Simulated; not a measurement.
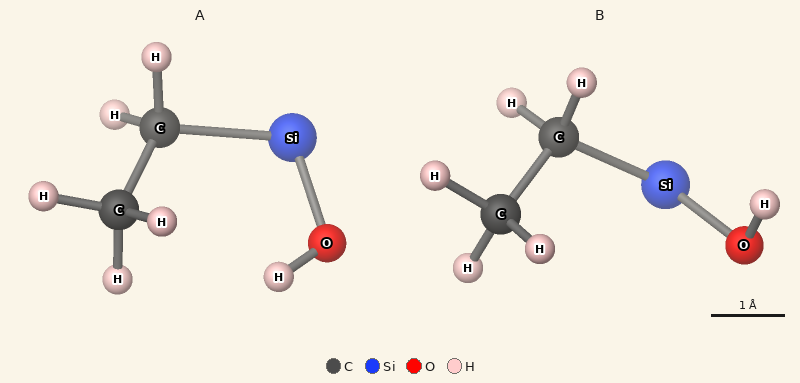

Two geometries of C2H6OSi (coarse preliminary run), drawn at one scale. One is the start of a relaxation, the other its converged end. The picture is a ball-and-stick view, seen from a free direction.

The calculation used RKS PBE-D4/def2-SVP. (force threshold 0.03 eV/Å; at most 200 steps)

**Which of the two is the end point?**

Structure A is the relaxed one. The start comes from a force field. The energy falls by 18.3 kcal/mol in 21 accepted moves (26 points after the start). Largest force component: 2.2 eV/Å at the start, 0.0036 eV/Å at the end. The line search rejected the trial steps at points 4, 7, 11, 15, 25 of the run, counted from 0. The largest move after the best rigid fit is that of an H atom, 1.58 Å. Largest moves by element: H 1.58 Å, Si 0.78 Å, C 0.28 Å, O 0.25 Å. Among the contacts that change: C–Si 1.842 → 1.945 Å, C–H 1.174 → 1.110 Å, C–H 1.060 → 1.117 Å, C–H 1.084 → 1.116 Å. Bond angles that change, for instance: C–Si–O 114.4° → 101.1°, Si–O–H 110.6° → 116.6°, C–C–H 107.4° → 112.9°. Among other motions, groups turn about O–Si by about 55°, C–Si by about 55°.

Cost: the run behind this (10 atoms in its input) needed 21 s of wall time on 4 threads of Arm Neoverse V2. The command was `dft run in.yaml --threads 4 --pin off --events-out ev --progress --plain --max-ram 10444MiB`. The host was shared, so the time is rough. The program was a development build.
